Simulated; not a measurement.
## Strength of the Si–H bond: C2H8O2Si → C2H7O2Si + H

Species: C2H8O2Si `CO[SiH2]OC`, singlet; C2H7O2Si `CO[SiH]OC`, doublet; H atom, doublet. 

Shapes, held fixed at every level: PBE0-D4/def2-TZVP. Flexible molecules stand in one conformer, not always the lowest. Programs: an electronic-structure code. Electronic energies: no zero-point or thermal term.

```tsv
level	kind	ΔE (kJ/mol)	less CCSD(T)/CBS estimate
HF/def2-TZVPP	Hartree–Fock	+343.8	-86.1
r2SCAN-D4/def2-TZVPP	meta-GGA	+402.9	-27.0
B3LYP-D4/def2-TZVPP	global hybrid	+416.2	-13.7
wB97M-V/def2-TZVPP	range-separated hybrid	+429.0	-0.9
MP2/def2-TZVPP	perturbation theory	+414.4	-15.5
CCSD/def2-TZVPP	coupled cluster or CI	+424.2	-5.7
CCSD(T)/CBS estimate	coupled cluster or CI	+429.9	0.0
```

The highest level, CCSD(T)/CBS estimate, gives ΔE = +429.9 kJ/mol; the levels span +343.8 to +429.9. The column of differences is taken from that level and isn't an error. Hartree–Fock misses the correlation of the pair that is broken and comes out low. No measured value is set beside it here. Open shells run unrestricted unless RO is named. The CBS estimate extrapolates MP2 from def2-TZVPP and def2-QZVPP and adds CCSD(T) − MP2 in the triple-zeta set, cores frozen.

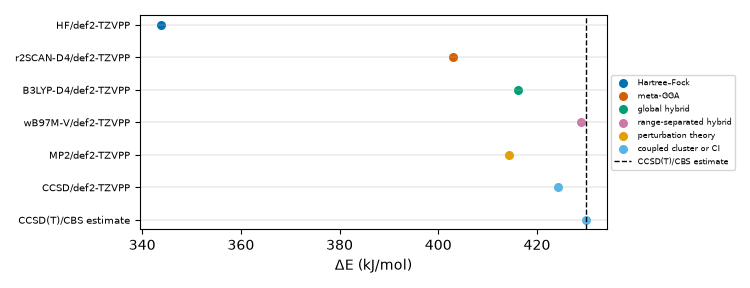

The values of the table, level by level.

Time and hardware: 14 of the runs behind this (inputs of 10 to 13 atoms) took 2.8 s to 7 min of wall time each (median 9.5 s), on 2 to 4 threads of various AMD EPYC, Arm Neoverse and Intel Xeon processors, plus one NVIDIA H100 GPU for one of the runs. The hosts and some GPUs were shared, and the program was a development build.
